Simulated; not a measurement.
FHOZn···CH4O

```yaml
atoms:
  - { symbol: Zn, position_ang: [0.0724, -2.0592, -0.8020] }
  - { symbol: F, position_ang: [0.3305, -2.0413, 0.9540] }
  - { symbol: O, position_ang: [-0.0716, -2.2729, -2.5471] }
  - { symbol: H, position_ang: [-0.5778, -0.0915, 1.2700] }
  - { symbol: O, position_ang: [-0.7718, 0.6277, 0.6523] }
  - { symbol: C, position_ang: [0.1915, 1.6271, 0.8339] }
  - { symbol: H, position_ang: [-0.5482, -1.5579, -2.9821] }
  - { symbol: H, position_ang: [0.1072, 2.1116, 1.8244] }
  - { symbol: H, position_ang: [1.2259, 1.2498, 0.7253] }
  - { symbol: H, position_ang: [0.0417, 2.4065, 0.0716] }
```

Not at a stationary point (largest force 0.6 eV/Å).

The calculation used UKS PBE0/def2-SVP.

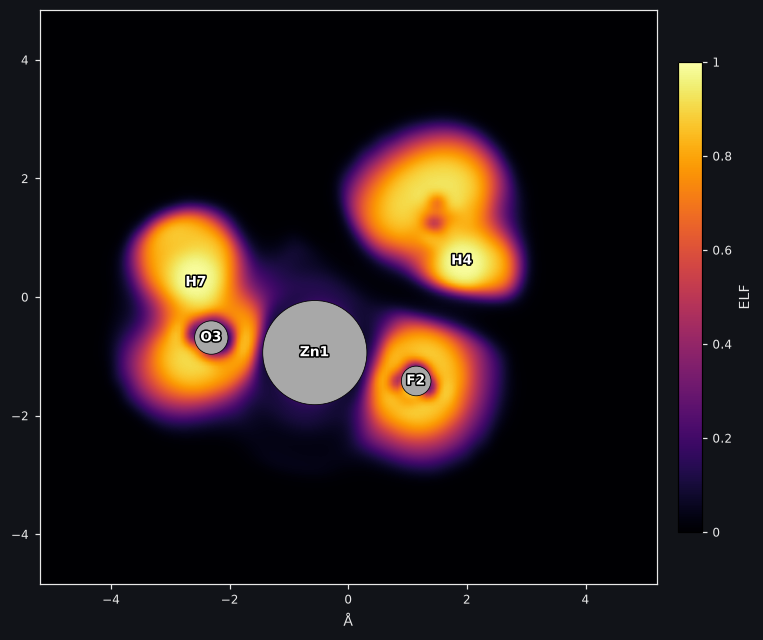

Figure 1. ELF on the plane of atoms Zn1, O3 and H7. Grey discs cover the atomic cores.

### Interpret the plot.

The plane passes through Zn, F, O and H nuclei. Zn–O (1.76 Å): the ELF peaks at about 0.85 in the valence shell of O, 0.6 Å from its nucleus, and is about 0.20 at the midpoint. Zn–F (1.77 Å): the ELF peaks at about 0.80 in the valence shell of F, 0.5 Å from its nucleus, and is about 0.15 at the midpoint. O–H (0.96 Å): the ELF climbs to about 1 towards the hydrogen, as it does in any bond to H (a covalent bond by its length). The ELF also peaks beside F2, O3 and O5, away from the bonds: lone-pair regions.

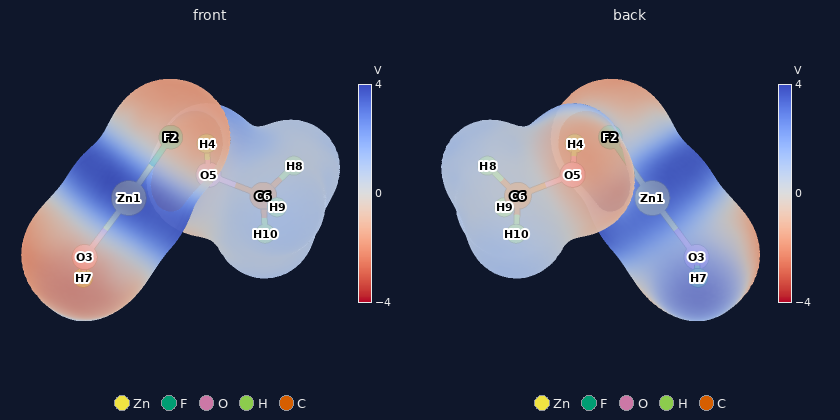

Figure 2. The molecular electrostatic potential painted on the density surface at 0.004 e/bohr³, seen from the front and from behind; red is negative and blue positive.

### Describe the electrostatic potential map.

The most negative region (about −2.1 V, or −48 kcal/mol for a unit charge) lies over O3, the most positive (about +3.7 V, or +85 kcal/mol for a unit charge) over Zn1. O3 is a likely acceptor of a hydrogen bond.

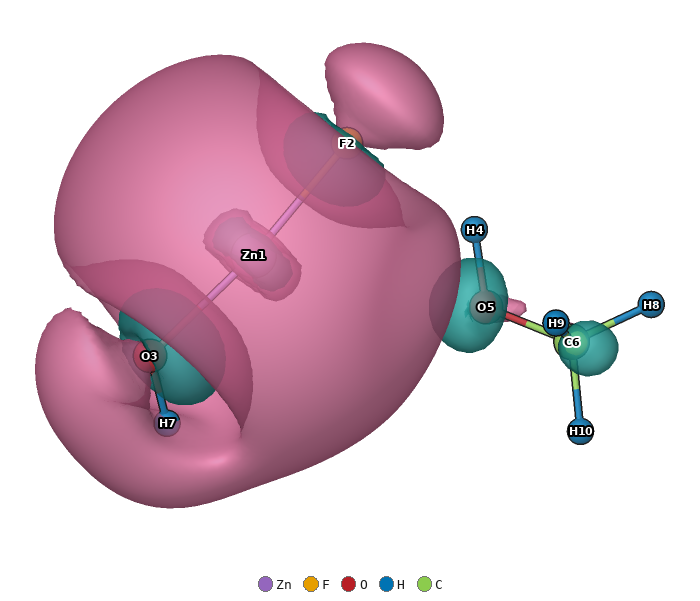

Figure 3. One frontier orbital at ±0.06 Å⁻³ᐟ² (teal and pink are the two phases), seen across its widest extent.

### Which orbital is it: HOMO or LUMO?

The LUMO, at −1.08 eV. It lies mainly on Zn1 (about 65 %), O3 (about 15 %) and F2 (about 10 %).

Cost: the PBE0/def2-SVP relaxation behind this (10 atoms in its input) needed 63 s of wall time on 4 threads of Arm Neoverse N1, with a peak memory of 0.38 GiB. Launch command: `dft run input.yaml --threads 4 --pin off --max-ram 5120MiB --backend cpu --events-out ev --progress --plain --runs-dir out`. The host was shared, and the program was a development build.
